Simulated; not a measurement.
**Geometry relaxation, with input and output: Al3AsN2 (part 1 of 3)**

The run: geometry relaxation of Al3AsN2 (Imm2, 6 atoms in the cell). Method and program: DFT, r2SCAN, plane waves, PAW, no spin polarisation.

The structure was built on a prototype by a generator; it need not be a known phase. The geometry comes from this level: PBE. Figures and captions count atoms from 1; the log counts them from 0 in places.

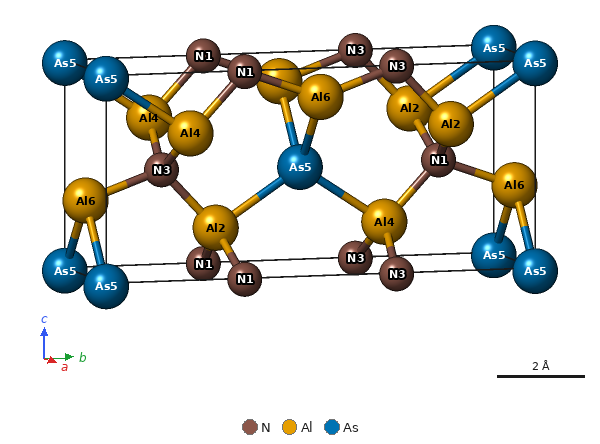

**Figure 1.** The structure as given in the input (ball-and-stick view of the cell 2 times as large as that of the calculation, set on its symmetry axes, seen slightly off an axis; atoms are numbered from 1 in the order of the input). An atom can appear more than once, as a periodic image.

Input file:
```yaml
crystal:
  lattice:
    - [-1.6328957524, 5.1947513261, 2.421112417]
    - [1.6328957524, -5.1947513261, 2.421112417]
    - [1.6328957524, 5.1947513261, -2.421112417]
  atoms:
    - { symbol: "N", position: [0.3181140879, -0.0047826623, 0.3228967502] }
    - { symbol: Al, position: [0.5106924226, 0.7072145215, 0.803477901] }
    - { symbol: "N", position: [0.6723205875, -0.0047826623, 0.6771032498] }
    - { symbol: Al, position: [0.9037366205, 0.7072145215, 0.196522099] }
    - { symbol: As, position: [-0.0152020645, -0.0152020645, 0.0] }
    - { symbol: Al, position: [0.3603383461, 0.8603383461, 0.5] }
kpoints:
  mp_grid: { grid: [8, 8, 8] }
hamiltonian:
  xc: r2scan
scf:
  occupations: { method: fermi_dirac, width: 0.02 }
relax:
  f_tol: 0.005
  cell: {}
```

Launched with:
```bash
dft run input.yaml --threads 4 --pin off --max-ram 6451MiB --backend cpu --events-out ev --progress --plain --runs-dir out
```

Log:
```
basis.fft_grid_basis auto: the FFT boxes are laid along the combinations [[1, 1, 0], [0, 1, 1], [0, 0, 1]] of the cell's own vectors, 4.842, 3.266 and 5.959 Å long. The dense box has 36×24×45 points. Along the cell's own vectors, as sized, it would have 45×45×45, 2.34 times as many. Of the 4 symmetry operations that the crystal satisfies within crystal.symmetry.tolerance (time reversal apart; of a slab, those that keep its plane) the dense box along the cell's own vectors carries 4, and the one as laid loses 3 of those. basis.fft_grid_basis: typed keeps the cell's own vectors: state it where this run's energies or levels are differenced outside the engine with another run's, or held beside a run that keeps those vectors.
Engine: dft, aarch64-unknown-linux-gnu
Pseudopotentials: kind: paw
Pseudopotential: N, paw, valence charge 5, recommended cutoff 500 eV (meta_gga), N.paw
Pseudopotential: Al, paw, valence charge 3, recommended cutoff 500 eV (meta_gga), Al.paw
Pseudopotential: As, paw, valence charge 15, recommended cutoff 500 eV (meta_gga), As.paw
Functional definition: r2SCAN
  parameter k0 = 0.174
  parameter k1 = 0.065
  parameter a1 = 4.9479
  exchange = r2scan_x(k0 = k0, k1 = k1, a1 = a1)
  correlation = r2scan_c
Crystal: 6 atoms, lattice volume = 82.148 Å³
Basis set: ecut = 500 eV, 2091 PW (Γ), FFT grids on a1+a2, a2+a3, a3, exchange–correlation on 144×96×180 points (64 copies of the dense FFT grid, shifted against one another)
Bands: 23, of which v1, the nominal top of the filled ones, is band 17 counted from 1 (16 counted from 0)
Symmetry: 4 space group operations
Space group: Imm2 (ITA 44), of the structure as read, at distance tolerance 4.3e-5 Å
k-points: 95 of 512 (time reversal used)
Non-local potential: N, projectors of the file, l = 0: 2, l = 1: 2, l = 2: 1
Non-local potential: Al, projectors of the file, l = 0: 2, l = 1: 2, l = 2: 1
Non-local potential: As, projectors of the file, l = 0: 2, l = 1: 2, l = 2: 3, l = 3: 1
PAW form: soft (Blöchl's): semilocal exchange-correlation on the pseudo side does not see the compensation charge
PAW frozen core: N, regenerated for the run's functional (the file was generated under x = pbe(κ = 0.804, μ = 0.2195149727645171), c = pbe(β = 0.06672455060314922))
PAW frozen core: Al, regenerated for the run's functional (the file was generated under x = pbe(κ = 0.804, μ = 0.2195149727645171), c = pbe(β = 0.06672455060314922))
PAW frozen core: As, regenerated for the run's functional (the file was generated under x = pbe(κ = 0.804, μ = 0.2195149727645171), c = pbe(β = 0.06672455060314922))
PAW one-centre angular grid: N, 302 points (default); XC on 160 Gauss nodes
PAW one-centre angular grid: Al, 302 points (default); XC on 160 Gauss nodes
PAW one-centre angular grid: As, 590 points (default); XC on 160 Gauss nodes
Initial density: superposition of atomic densities (neutral atoms: chi_scale 0, normalization atom), corrected by the library's trained network
Initial wavefunctions: pseudopotential atomic-orbital guess
Functional: x = r2scan, c = r2scan; τ floored in thin density (d = 2e-4 eV/Å³)
SCF iter   1: F=—  HF=-7261.254720 eV  |F-HF|=—  |Δ(HF+E_count)|=         —  Δρ=6.09e-3  dr2=4.11e-2  dr2_τ=2.56e-1  ethr=1.77e-3  ⟨swp⟩=7.1  Hψ=12039  notcnv=0  defer=1
preconditioner: auto → Resta (q_TF=auto, 2.355 Å⁻¹)  ε∞=3.9  [insulator: Δε(μ)=0.061 eV  Ē_g=11.734 eV  σ=0.020 eV  W_gap=0.64  n_scr=18 (ndim 8)  ℏωp=20.1 eV  f_vac=0.000  D(μ)=0.64/eV (n_scr^D=0)  ε∞_Penn≈3.9]
SCF iter   2: F=—  HF=-7261.413507 eV  |F-HF|=—  |Δ(HF+E_count)|=   1.59e-1  Δρ=4.12e-3  dr2=1.39e-2  dr2_τ=2.30e-4  ethr=1.21e-4  ⟨swp⟩=3.0  Hψ=5441  notcnv=0  defer=111
SCF iter   3: F=—  HF=-7261.412092 eV  |F-HF|=—  |Δ(HF+E_count)|=   1.42e-3  Δρ=1.49e-3  dr2=1.40e-3  dr2_τ=1.11e-4  ethr=4.08e-5  ⟨swp⟩=2.4  Hψ=3869  notcnv=0  defer=16
automatic band count: iteration 3 solves 22 bands in place of 23: the levels show a gap, and the empty bands left out lie too high to hold charge; the band table lists the bands solved (type scf.n_extra_bands for more)
SCF iter   4: F=—  HF=-7261.411554 eV  |F-HF|=—  |Δ(HF+E_count)|=   5.38e-4  Δρ=3.70e-4  dr2=1.08e-4  dr2_τ=3.40e-5  ethr=4.12e-6  ⟨swp⟩=2.0  Hψ=4148  notcnv=0  defer=16
SCF iter   5: F=—  HF=-7261.411562 eV  |F-HF|=—  |Δ(HF+E_count)|=   8.39e-6  Δρ=1.43e-4  dr2=1.47e-5  dr2_τ=7.09e-7  ethr=3.18e-7  ⟨swp⟩=2.7  Hψ=3722  notcnv=0  defer=16
SCF iter   6: F=—  HF=-7261.411567 eV  |F-HF|=—  |Δ(HF+E_count)|=   4.34e-6  Δρ=2.95e-5  dr2=8.07e-7  dr2_τ=4.68e-8  ethr=4.32e-8  ⟨swp⟩=2.0  Hψ=3003  notcnv=0  defer=16
SCF iter   7: F=—  HF=-7261.411567 eV  |F-HF|=—  |Δ(HF+E_count)|=   4.41e-7  Δρ=1.07e-5  dr2=1.31e-7  dr2_τ=7.22e-9  ethr=2.94e-10  ⟨swp⟩=5.0  Hψ=7160  notcnv=0
SCF iter   8: F=-7261.411567 eV  HF=-7261.411567 eV  |F-HF|=5.14e-9  |Δ(HF+E_count)|=   2.46e-8  Δρ=1.90e-6  dr2=3.93e-9  dr2_τ=1.09e-10  ethr=2.94e-10  ⟨swp⟩=4.0  Hψ=6669  notcnv=0
SCF 1 converged in 8 iterations: F = -7261.411567 eV  dr2 = 3.93e-9
  greatest PAW one-centre occupation: 0.999 electrons in one spin orbital (limit 2), on the As atom at site 4 (counted from 0), in its partial waves of l = 2
relax step   1: F+E_penalty+E_count = -7261.41156715 eV  Δ(F+E_penalty+E_count) = +0.000e0 eV  max|allowed force component| = 1.564e-1 eV/Å  Δτ_max = 0.0000 Å  P = -3.155 GPa  Ω = 82.148 Å³  (8 SCF iters, dr2 threshold 1.00e-7 eV, accepted)
Crystal: 6 atoms, lattice volume = 80.935 Å³
Basis set: ecut = 500 eV, 2059 PW (Γ), FFT grids on a1+a2, a2+a3, a3, exchange–correlation on 144×96×180 points (64 copies of the dense FFT grid, shifted against one another)
Initial density: handed on by an earlier stage of this run
Initial wavefunctions: those handed on with the density
iter 1 solved again at ethr=1.07e-5 eV; its pass at ethr=3.10e-3 eV (dr2=3.64e-3 eV) is discarded
SCF iter   1: F=—  HF=-7261.427629 eV  |F-HF|=—  |Δ(HF+E_count)|=         —  Δρ=1.90e-3  dr2=3.67e-3  dr2_τ=2.27e-3  ethr=1.07e-5  ⟨swp⟩=2.4  Hψ=11604  notcnv=0
automatic band count: iteration 1 solves 20 bands in place of 23: the levels show a gap, and the empty bands left out lie too high to hold charge; the band table lists the bands solved (type scf.n_extra_bands for more)
preconditioner: auto → Kerker (q_TF=auto, 2.361 Å⁻¹)  [metal: Δε(μ)=0.038 eV  Ē_g=10.428 eV  σ=0.020 eV  W_gap=0.44  n_scr=18 (ndim 8)  ℏωp=20.2 eV  f_vac=0.000  D(μ)=1.02/eV (n_scr^D=6)]
SCF iter   2: F=—  HF=-7261.429405 eV  |F-HF|=—  |Δ(HF+E_count)|=   1.78e-3  Δρ=9.41e-4  dr2=1.02e-3  dr2_τ=4.86e-5  ethr=1.07e-5  ⟨swp⟩=8.6  Hψ=9360  notcnv=0  defer=111
automatic band count: iteration 2 solves 23 bands in place of 20: the levels no longer show a gap clear of their residuals, so the SCF keeps every band
SCF iter   3: F=—  HF=-7261.429381 eV  |F-HF|=—  |Δ(HF+E_count)|=   2.39e-5  Δρ=3.45e-4  dr2=1.34e-4  dr2_τ=3.97e-6  ethr=2.99e-6  ⟨swp⟩=2.0  Hψ=3866  notcnv=0  defer=110
SCF iter   4: F=—  HF=-7261.429396 eV  |F-HF|=—  |Δ(HF+E_count)|=   1.51e-5  Δρ=7.09e-5  dr2=5.33e-6  dr2_τ=5.42e-8  ethr=3.93e-7  ⟨swp⟩=2.1  Hψ=3017  notcnv=0  defer=110
SCF iter   5: F=—  HF=-7261.429399 eV  |F-HF|=—  |Δ(HF+E_count)|=   2.75e-6  Δρ=2.67e-5  dr2=1.01e-6  dr2_τ=2.57e-8  ethr=1.57e-8  ⟨swp⟩=2.0  Hψ=3676  notcnv=0  defer=110
SCF iter   6: F=-7261.429399 eV  HF=-7261.429399 eV  |F-HF|=3.57e-8  |Δ(HF+E_count)|=   2.24e-7  Δρ=1.31e-5  dr2=1.51e-7  dr2_τ=2.87e-9  ethr=1.76e-9  ⟨swp⟩=4.0  Hψ=7017  notcnv=0
SCF 2 converged in 6 iterations: F = -7261.429399 eV  dr2 = 1.51e-7
relax step   2: F+E_penalty+E_count = -7261.42939857 eV  Δ(F+E_penalty+E_count) = -1.783e-2 eV  max|allowed force component| = 4.603e-2 eV/Å  Δτ_max = 0.0098 Å  P = -0.953 GPa  Ω = 80.935 Å³  energy of the carried Pulay correction = +1.852e-4 eV  (6 SCF iters, dr2 threshold 6.00e-7 eV, accepted)
Crystal: 6 atoms, lattice volume = 80.425 Å³
Basis set: ecut = 500 eV, 2051 PW (Γ), FFT grids on a1+a2, a2+a3, a3, exchange–correlation on 144×96×180 points (64 copies of the dense FFT grid, shifted against one another)
iter 1 solved again at ethr=4.49e-6 eV; its pass at ethr=3.10e-3 eV (dr2=1.53e-3 eV) is discarded
SCF iter   1: F=—  HF=-7261.431353 eV  |F-HF|=—  |Δ(HF+E_count)|=         —  Δρ=1.10e-3  dr2=1.55e-3  dr2_τ=5.01e-4  ethr=4.49e-6  ⟨swp⟩=2.7  Hψ=12465  notcnv=0
preconditioner: auto → Kerker (q_TF=auto, 2.364 Å⁻¹)  [metal: Δε(μ)=0.009 eV  Ē_g=11.834 eV  σ=0.020 eV  W_gap=0.12  n_scr=18 (ndim 8)  ℏωp=20.3 eV  f_vac=0.000  D(μ)=1.65/eV (n_scr^D=6)]
SCF iter   2: F=—  HF=-7261.431561 eV  |F-HF|=—  |Δ(HF+E_count)|=   2.07e-4  Δρ=5.89e-4  dr2=5.63e-4  dr2_τ=9.82e-6  ethr=4.49e-6  ⟨swp⟩=2.6  Hψ=3393  notcnv=0
SCF iter   3: F=—  HF=-7261.431511 eV  |F-HF|=—  |Δ(HF+E_count)|=   4.97e-5  Δρ=1.63e-4  dr2=4.04e-5  dr2_τ=3.55e-6  ethr=1.66e-6  ⟨swp⟩=2.8  Hψ=3114  notcnv=0
SCF iter   4: F=—  HF=-7261.431513 eV  |F-HF|=—  |Δ(HF+E_count)|=   2.52e-6  Δρ=6.99e-5  dr2=3.87e-6  dr2_τ=5.57e-8  ethr=1.19e-7  ⟨swp⟩=2.0  Hψ=3799  notcnv=0
SCF iter   5: F=—  HF=-7261.431515 eV  |F-HF|=—  |Δ(HF+E_count)|=   1.48e-6  Δρ=2.96e-5  dr2=1.47e-6  dr2_τ=3.79e-8  ethr=1.76e-9  ⟨swp⟩=4.2  Hψ=7285  notcnv=0
SCF iter   6: F=-7261.431515 eV  HF=-7261.431515 eV  |F-HF|=7.19e-9  |Δ(HF+E_count)|=   1.45e-7  Δρ=1.05e-5  dr2=1.13e-7  dr2_τ=2.81e-9  ethr=1.76e-9  ⟨swp⟩=4.1  Hψ=6777  notcnv=0
SCF 3 converged in 6 iterations: F = -7261.431515 eV  dr2 = 1.13e-7
relax step   3: F+E_penalty+E_count = -7261.43151503 eV  Δ(F+E_penalty+E_count) = -2.116e-3 eV  max|allowed force component| = 3.995e-2 eV/Å  Δτ_max = 0.0034 Å  P = +0.051 GPa  Ω = 80.425 Å³  energy of the carried Pulay correction = +2.638e-4 eV  (6 SCF iters, dr2 threshold 6.00e-7 eV, accepted)
Crystal: 6 atoms, lattice volume = 80.346 Å³
Basis set: ecut = 500 eV, 2035 PW (Γ), FFT grids on a1+a2, a2+a3, a3, exchange–correlation on 144×96×180 points (64 copies of the dense FFT grid, shifted against one another)
iter 1 solved again at ethr=6.05e-6 eV; its pass at ethr=3.10e-3 eV (dr2=2.06e-3 eV) is discarded
SCF iter   1: F=—  HF=-7261.432701 eV  |F-HF|=—  |Δ(HF+E_count)|=         —  Δρ=1.06e-3  dr2=2.08e-3  dr2_τ=2.85e-4  ethr=6.05e-6  ⟨swp⟩=2.4  Hψ=10745  notcnv=0
preconditioner: auto → Kerker (q_TF=auto, 2.364 Å⁻¹)  [metal: Δε(μ)=0.026 eV  Ē_g=11.836 eV  σ=0.020 eV  W_gap=0.31  n_scr=18 (ndim 8)  ℏωp=20.3 eV  f_vac=0.000  D(μ)=1.68/eV (n_scr^D=6)]
SCF iter   2: F=—  HF=-7261.432444 eV  |F-HF|=—  |Δ(HF+E_count)|=   2.57e-4  Δρ=5.66e-4  dr2=6.32e-4  dr2_τ=2.47e-6  ethr=6.05e-6  ⟨swp⟩=1.2  Hψ=2203  notcnv=0
SCF iter   3: F=—  HF=-7261.432385 eV  |F-HF|=—  |Δ(HF+E_count)|=   5.90e-5  Δρ=1.57e-4  dr2=5.39e-5  dr2_τ=5.89e-7  ethr=1.86e-6  ⟨swp⟩=3.0  Hψ=3794  notcnv=0
SCF iter   4: F=—  HF=-7261.432372 eV  |F-HF|=—  |Δ(HF+E_count)|=   1.28e-5  Δρ=9.68e-5  dr2=8.75e-6  dr2_τ=6.76e-8  ethr=1.58e-7  ⟨swp⟩=2.0  Hψ=3801  notcnv=0
SCF iter   5: F=—  HF=-7261.432376 eV  |F-HF|=—  |Δ(HF+E_count)|=   3.58e-6  Δρ=2.06e-5  dr2=4.04e-7  dr2_τ=1.85e-8  ethr=2.57e-8  ⟨swp⟩=2.0  Hψ=3143  notcnv=0
SCF iter   6: F=-7261.432376 eV  HF=-7261.432376 eV  |F-HF|=6.31e-9  |Δ(HF+E_count)|=   1.91e-7  Δρ=5.87e-6  dr2=3.99e-8  dr2_τ=5.61e-10  ethr=7.08e-10  ⟨swp⟩=4.0  Hψ=6768  notcnv=0
SCF 4 converged in 6 iterations: F = -7261.432376 eV  dr2 = 3.99e-8
relax step   4: F+E_penalty+E_count = -7261.43237592 eV  Δ(F+E_penalty+E_count) = -8.609e-4 eV  max|allowed force component| = 8.143e-2 eV/Å  Δτ_max = 0.0043 Å  P = +0.293 GPa  Ω = 80.346 Å³  energy of the carried Pulay correction = +2.760e-4 eV  (6 SCF iters, dr2 threshold 2.41e-7 eV, accepted)
Crystal: 6 atoms, lattice volume = 80.325 Å³
iter 1 solved again at ethr=1.59e-5 eV; its pass at ethr=3.10e-3 eV (dr2=5.41e-3 eV) is discarded
SCF iter   1: F=—  HF=-7261.435846 eV  |F-HF|=—  |Δ(HF+E_count)|=         —  Δρ=1.71e-3  dr2=5.48e-3  dr2_τ=2.87e-4  ethr=1.59e-5  ⟨swp⟩=1.9  Hψ=10994  notcnv=0
preconditioner: auto → Kerker (q_TF=auto, 2.364 Å⁻¹)  [metal: Δε(μ)=0.002 eV  Ē_g=11.839 eV  σ=0.020 eV  W_gap=0.02  n_scr=18 (ndim 8)  ℏωp=20.3 eV  f_vac=0.000  D(μ)=1.94/eV (n_scr^D=10)]
SCF iter   2: F=—  HF=-7261.435149 eV  |F-HF|=—  |Δ(HF+E_count)|=   6.97e-4  Δρ=8.24e-4  dr2=1.36e-3  dr2_τ=8.88e-6  ethr=1.59e-5  ⟨swp⟩=2.0  Hψ=2570  notcnv=0
SCF iter   3: F=—  HF=-7261.435026 eV  |F-HF|=—  |Δ(HF+E_count)|=   1.23e-4  Δρ=2.61e-4  dr2=1.64e-4  dr2_τ=2.09e-6  ethr=4.01e-6  ⟨swp⟩=2.8  Hψ=3847  notcnv=0
SCF iter   4: F=—  HF=-7261.435001 eV  |F-HF|=—  |Δ(HF+E_count)|=   2.52e-5  Δρ=1.37e-4  dr2=2.28e-5  dr2_τ=1.87e-7  ethr=4.83e-7  ⟨swp⟩=2.0  Hψ=3801  notcnv=0
SCF iter   5: F=—  HF=-7261.435007 eV  |F-HF|=—  |Δ(HF+E_count)|=   6.19e-6  Δρ=4.66e-5  dr2=1.82e-6  dr2_τ=1.49e-7  ethr=6.70e-8  ⟨swp⟩=2.0  Hψ=3138  notcnv=0
SCF iter   6: F=-7261.435008 eV  HF=-7261.435008 eV  |F-HF|=3.20e-8  |Δ(HF+E_count)|=   6.68e-7  Δρ=1.30e-5  dr2=1.55e-7  dr2_τ=9.02e-9  ethr=1.76e-9  ⟨swp⟩=4.0  Hψ=6910  notcnv=0
SCF 5 converged in 6 iterations: F = -7261.435008 eV  dr2 = 1.55e-7
relax step   5: F+E_penalty+E_count = -7261.43500770 eV  Δ(F+E_penalty+E_count) = -2.632e-3 eV  max|allowed force component| = 1.407e-1 eV/Å  Δτ_max = 0.0068 Å  P = +0.507 GPa  Ω = 80.325 Å³  energy of the carried Pulay correction = +2.793e-4 eV  (6 SCF iters, dr2 threshold 6.00e-7 eV, accepted)
Crystal: 6 atoms, lattice volume = 80.511 Å³
Basis set: ecut = 500 eV, 2045 PW (Γ), FFT grids on a1+a2, a2+a3, a3, exchange–correlation on 144×96×180 points (64 copies of the dense FFT grid, shifted against one another)
iter 1 solved again at ethr=9.57e-5 eV; its pass at ethr=3.10e-3 eV (dr2=3.26e-2 eV) is discarded
```

Run time: the r2SCAN relaxation behind this (6 atoms in its input) took 93 s (wall time) on 4 threads of Arm Neoverse V2, with a peak memory of 0.62 GiB. The host was shared, and the program was a development build.
